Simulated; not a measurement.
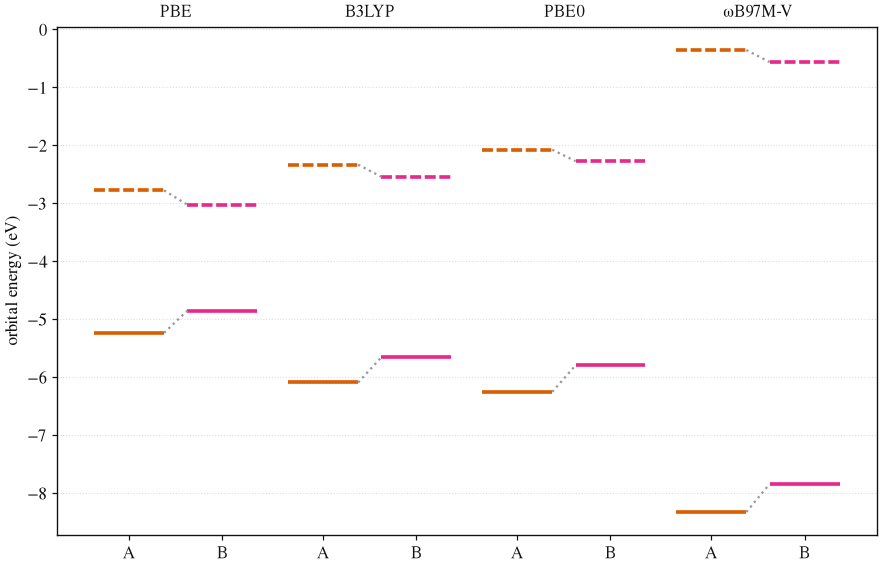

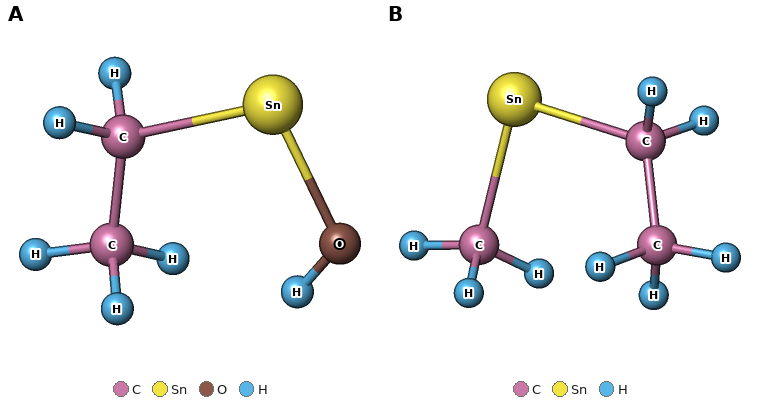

One change: A, C₂H₆OSn (SMILES C[CH2][Sn][OH]), becomes B, C₃H₈Sn (SMILES C[CH2][Sn][CH3]). OH on Sn is replaced by CH₃. HOMO (solid) and LUMO (dashed) computed in def2-TZVPP at PBE0-D4/def2-TZVP geometries, both minima by their frequencies, gas phase.

### What does the change do to HOMO and LUMO?

PBE: the HOMO rises by 0.38 eV, the LUMO falls by 0.25 eV, and the separation goes from 2.46 to 1.83 eV. B3LYP: the HOMO rises by 0.44 eV, the LUMO falls by 0.21 eV, and the separation goes from 3.76 to 3.11 eV. PBE0: the HOMO rises by 0.46 eV, the LUMO falls by 0.20 eV, and the separation goes from 4.18 to 3.52 eV. ωB97M-V: the HOMO rises by 0.48 eV, the LUMO falls by 0.21 eV, and the separation goes from 7.97 to 7.28 eV.

### Do the functionals agree on the effect?

They agree on the direction for both levels; the HOMO shift lies between 0.38 and 0.48 eV and the LUMO shift between −0.25 and −0.20 eV, while the separations themselves differ by up to 5.5 eV between functionals.

Known limits of this run: core potentials past krypton; spin-orbit coupling is left out, and with Sn it can shift these values; one conformer of each flexible molecule.
